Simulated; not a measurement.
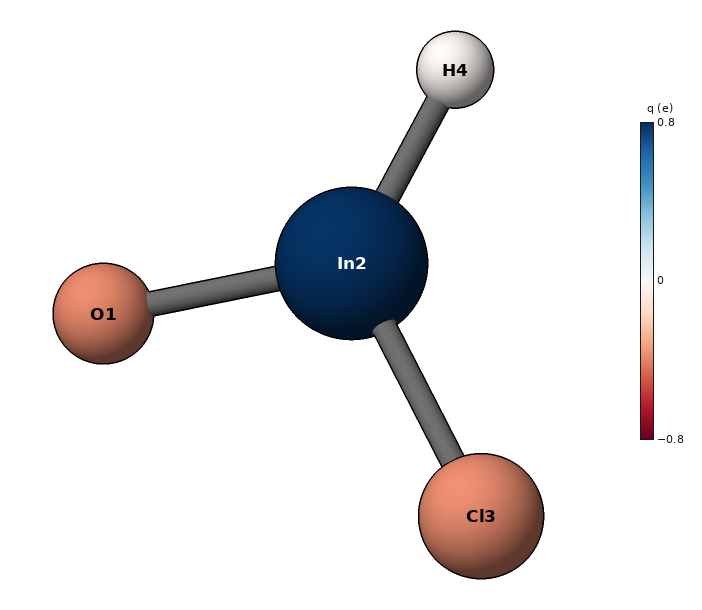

Atoms are coloured by their Mulliken charges. The species is neutral and a spin doublet. The geometry was computed by an optimisation with PBE0-D4/def2-TZVP. Method: UKS PBE0-D4/def2-TZVP, core potentials on In.

List the Mulliken charges.

```tsv
atom	value (e)
O1	−0.38
In2	0.79
Cl3	−0.38
H4	−0.03
```

Mulliken values depend strongly on the basis set and can even reverse the polarity of a bond.

The PBE0-D4/def2-TZVP vibrational analysis behind this (4 atoms in its input) took 62 s of wall time on 2 threads of AMD EPYC 7R13. The host was shared, and the program was a development build.
